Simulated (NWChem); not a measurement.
# Single-point calculation, with input and output: SiH$_{2}$SO

SiH$_{2}$SO, computed with CCSD(T)/6-31G*, RHF (NWChem 7.3.0).

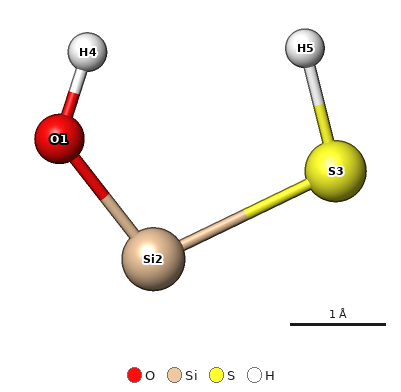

Fig. 1: The structure as given in the input (ball-and-stick view, seen at a tilt; atoms are numbered from 1 in the order of the input). Bond lengths as drawn: H–O 0.96 Å, H–S 1.35 Å, O–Si 1.65 Å and S–Si 2.18 Å.

### Input
```
start h2ossi
title "H2OSSi"
memory total 2200 mb
geometry units angstroms noautosym nocenter noautoz
O     -0.777980     0.280920    -3.499700
Si    -0.512290    -1.247600    -4.050200
S      1.579850    -1.627990    -3.588500
H     -0.097400     0.812610    -3.079630
H      1.903920    -0.456120    -3.011220
end
basis spherical bse
O library 6-31G*
Si library 6-31G*
S library 6-31G*
H library 6-31G*
end
scf
thresh 1e-08
maxiter 80
print low
end
ccsd
freeze core 11
maxiter 60
end
task ccsd(t) energy
```

Command:
```bash
nwchem h2ossi.nw > h2ossi.out
```

### The program's output
```
Northwest Computational Chemistry Package (NWChem) 7.3.0
             --------------------------------------------------------

           Job information
           ---------------

    nwchem branch   = 7.3.0
    use scalapack   = T
    input           = h2ossi.nw
    prefix          = h2ossi.
    data base       = ./h2ossi.db
    status          = startup
    nproc           =        1

           Memory information
           ------------------

    heap     =     72089596 doubles =      550.0 Mbytes
    stack    =     72089601 doubles =      550.0 Mbytes
    global   =    144179200 doubles =     1100.0 Mbytes (distinct from heap & stack)
    total    =    288358397 doubles =     2200.0 Mbytes
    verify   = yes
    hardfail = no

           Directory information
           ---------------------

  0 permanent = .
  0 scratch   = .

                                NWChem Input Module
                                -------------------

                                      H2OSSi
                                      ------

 Scaling coordinates for geometry "geometry" by  1.889725989
 (inverse scale =  0.529177249)

                             Geometry "geometry" -> ""
                             -------------------------

 Output coordinates in angstroms (scale by  1.889725989 to convert to a.u.)

  No.       Tag          Charge          X              Y              Z
 ---- ---------------- ---------- -------------- -------------- --------------
    1 O                    8.0000    -0.77798000     0.28092000    -3.49970000
    2 Si                  14.0000    -0.51229000    -1.24760000    -4.05020000
    3 S                   16.0000     1.57985000    -1.62799000    -3.58850000
    4 H                    1.0000    -0.09740000     0.81261000    -3.07963000
    5 H                    1.0000     1.90392000    -0.45612000    -3.01122000

      Atomic Mass
      -----------

      O                 15.994910
      Si                27.976930
      S                 31.972070
      H                  1.007825

 Effective nuclear repulsion energy (a.u.)     133.9314890454

            Nuclear Dipole moment (a.u.)
            ----------------------------
        X                 Y               Z
 ---------------- ---------------- ----------------
    25.8669850714   -77.3094271859  -280.0710920210

            XYZ format geometry
            -------------------
     5
 geometry
 O                    -0.77798000     0.28092000    -3.49970000
 Si                   -0.51229000    -1.24760000    -4.05020000
 S                     1.57985000    -1.62799000    -3.58850000
 H                    -0.09740000     0.81261000    -3.07963000
 H                     1.90392000    -0.45612000    -3.01122000

 ==============================================================================
                                internuclear distances
 ------------------------------------------------------------------------------
       center one      |      center two      | atomic units |  angstroms
 ------------------------------------------------------------------------------
    2 Si               |   1 O                |     3.11089  |     1.64621
    3 S                |   2 Si               |     4.11202  |     2.17599
    4 H                |   1 O                |     1.81487  |     0.96039
    5 H                |   3 S                |     2.54346  |     1.34594
 ------------------------------------------------------------------------------
                         number of included internuclear distances:          4
 ==============================================================================

 ==============================================================================
                                 internuclear angles
 ------------------------------------------------------------------------------
        center 1       |       center 2       |       center 3       |  degrees
 ------------------------------------------------------------------------------
    2 Si               |   1 O                |   4 H                |   123.09
    1 O                |   2 Si               |   3 S                |   104.27
    2 Si               |   3 S                |   5 H                |    99.81
 ------------------------------------------------------------------------------
                            number of included internuclear angles:          3
 ==============================================================================

                      Basis "ao basis" -> "" (spherical)
                      -----
  [basis functions not shown]

 Summary of "ao basis" -> "" (spherical)
 ------------------------------------------------------------------------------
       Tag                 Description            Shells   Functions and Types
 ---------------- ------------------------------  ------  ---------------------
 O                           6-31G*                  6       14   3s2p1d
 Si                          6-31G*                  8       18   4s3p1d
 S                           6-31G*                  8       18   4s3p1d
 H                           6-31G*                  2        2   2s

                                 NWChem SCF Module
                                 -----------------

                                      H2OSSi

  ao basis        = "ao basis"
  functions       =    54
  atoms           =     5
  closed shells   =    20
  open shells     =     0
  charge          =   0.00
  wavefunction    = RHF
  input vectors   = atomic
  output vectors  = ./h2ossi.movecs
  use symmetry    = F
  symmetry adapt  = F

 Forming initial guess at       0.0s

 Starting SCF solution at       0.2s

       Final RHF  results
       ------------------

         Total SCF energy =   -762.482716269647
      One-electron energy =  -1322.231254868163
      Two-electron energy =    425.817049553115
 Nuclear repulsion energy =    133.931489045401

        Time for solution =      5.1s

                   Four-Index Transformation
                   -------------------------
          Number of basis functions:             54
          Number of shells:                      26
          Number of occupied orbitals:           20
          Number of occ. correlated orbitals:     9
          Block length:                          16
          Superscript MO index range:     12 -   20
          Subscript MO index range:       12 -   54
          MO coefficients read from:  ./h2ossi.movecs
          Number of operator matrices in core:   90
          Half-transformed integrals produced

     Pass:    1     Index range:   12  -   20     Time:      0.81
 ------------------------------------------
 MP2 Energy (coupled cluster initial guess)
 ------------------------------------------
 Reference energy:           -762.482716269647312
 MP2 Corr. energy:             -0.369118475085294
 Total MP2 energy:           -762.851834744732628

 ****************************************************************************
              the segmented parallel ccsd program:    1 nodes
 ****************************************************************************

 level of theory    ccsd(t)
 number of core        11
 number of occupied     9
 number of virtual     34
 number of deleted      0
 total functions       54
 number of shells      26
 basis label          566

   ***** ccsd parameters *****
   iprt   =     0
   convi  =  0.100E-05
   maxit  =    60
   mxvec  =     5
 memory            144173124
  Using  1 OpenMP thread(s) in CCSD
  Failed reading restart vector from ./h2ossi.t2
  Using MP2 initial guess vector

 iter     correlation     delta       rms       T2     Non-T2      Main
             energy      energy      error      ampl     ampl      Block
                                                time     time      time
   1     -0.3866390381 -3.866D-01  3.295D-02     1.04     0.00     1.01
   2     -0.3975577493 -1.092D-02  1.008D-01     1.04     0.00     1.01
   3     -0.3993890116 -1.831D-03  1.034D-02     1.04     0.00     1.01
   4     -0.4012050469 -1.816D-03  9.561D-03     1.04     0.00     1.01
   5     -0.4013734234 -1.684D-04  3.405D-03     1.04     0.00     1.01
   6     -0.4013416386  3.178D-05  1.195D-03     1.04     0.00     1.02
   7     -0.4013385545  3.084D-06  1.551D-04     1.03     0.00     1.01
   8     -0.4013365695  1.985D-06  3.611D-05     1.03     0.00     1.00
   9     -0.4013383696 -1.800D-06  1.519D-05     1.04     0.00     1.01
  10     -0.4013392072 -8.376D-07  3.639D-06     1.04     0.00     1.02
  11     -0.4013397577 -5.505D-07  2.315D-06     1.08     0.00     1.05
  12     -0.4013398362 -7.850D-08  1.503D-06     1.03     0.00     1.00
  13     -0.4013398100  2.623D-08  1.001D-06     1.03     0.00     1.01
  14     -0.4013397976  1.239D-08  1.628D-07     1.05     0.00     1.02
                  *************converged*************

 -----------
 CCSD Energy
 -----------
 Reference energy:            -762.482716269647312
 CCSD corr. energy:             -0.401339797606060
 Total CCSD energy:           -762.884056067253368

 --------------------------------
 Spin Component Scaled (SCS) CCSD
 --------------------------------
 Same spin contribution:                 -0.084849958823503
 Same spin scaling factor:                1.130000000000000
 Opposite spin contribution:             -0.316489838782558
 Opposite spin scaling fact.:             1.270000000000000
 SCS-CCSD correlation energy:            -0.497822548724406
 Total SCS-CCSD energy:                -762.980538818371770
 memory            144173124

*********triples calculation*********

nkpass=    1; nvpass=    1; memdrv=          66606; memtrn=         675012; memavail=      144172804
 memory available/node                      144172804
 total number of virtual orbitals        34
 number of virtuals per integral pass    34
 number of integral evaluations           1
 number of occupied per triples pass      9
 number of triples passes                 1

 commencing integral evaluation        1 at          15.41
  symmetry use  F
 commencing triples evaluation - blocking       1
 Time for integral evaluation pass     1        1.05
 Time for triples evaluation pass      1        0.51

 pseudo-e(mp4)  -0.11370676312365E-01
 pseudo-e(mp5)   0.82025740226764E-03
        e(t)    -0.10550418910097E-01

 --------------
 CCSD(T) Energy
 --------------
 Reference energy:                    -762.482716269647312

 CCSD corr. energy:                     -0.401339797606060
 T(CCSD) corr. energy:                  -0.011370676312365
 Total CCSD+T(CCSD) energy:           -762.895426743565736

 CCSD corr. energy:                     -0.401339797606060
 (T) corr. energy:                      -0.010550418910097
 Total CCSD(T) energy:                -762.894606486163525

 routine      calls  cpu(0)   cpu-min  cpu-ave  cpu-max   i/o
 aoccsd          1     0.00     0.00     0.00     0.00    0.00
 iterdrv         1     0.01     0.01     0.01     0.01    0.00
 pampt          14     0.02     0.02     0.02     0.02    0.00
 t2pm           14     0.05     0.05     0.05     0.05    0.00
 sxy            14     0.15     0.15     0.15     0.15    0.00
 ints      1690598    12.32    12.32    12.32    12.32    0.00
 t2eri        4914     1.11     1.11     1.11     1.11    0.00
 idx2         4914     0.35     0.35     0.35     0.35    0.00
 idx34          14     0.04     0.04     0.04     0.04    0.00
 ht2pm          14     0.07     0.07     0.07     0.07    0.00
 itm            14     0.23     0.23     0.23     0.23    0.00
 pdiis          14     0.01     0.01     0.01     0.01    0.00
 triples         1     0.00     0.00     0.00     0.00    0.00
 rdtrpo          1     0.00     0.00     0.00     0.00    0.00
 trpmos          1     1.05     1.05     1.05     1.05    0.00
 trpdrv          1     0.06     0.06     0.06     0.06    0.00
 dovvv       27540     0.25     0.25     0.25     0.25    0.00
 doooo       27540     0.08     0.08     0.08     0.08    0.00
 tengy       24786     0.11     0.11     0.11     0.11    0.00
 Total                15.91    15.91    15.91    15.91    0.00

 Task  times  cpu:       22.3s     wall:       22.3s
 Total times  cpu:       22.3s     wall:       22.3s
```

### Key numbers

```tsv
quantity	value
outcome	converged
total energy	−762.894606 hartree
SCF energy	−762.482716 hartree
MP2 energy	−762.851835 hartree
CCSD energy	−762.884056 hartree
correlation energy	−0.411890 hartree
(T) correction	−0.010550 hartree
basis functions	54
hardware	1 thread of Intel Xeon (Sapphire Rapids), 16 GiB of memory available, shared host
wall time	23 s
peak memory	0.12 GiB
```
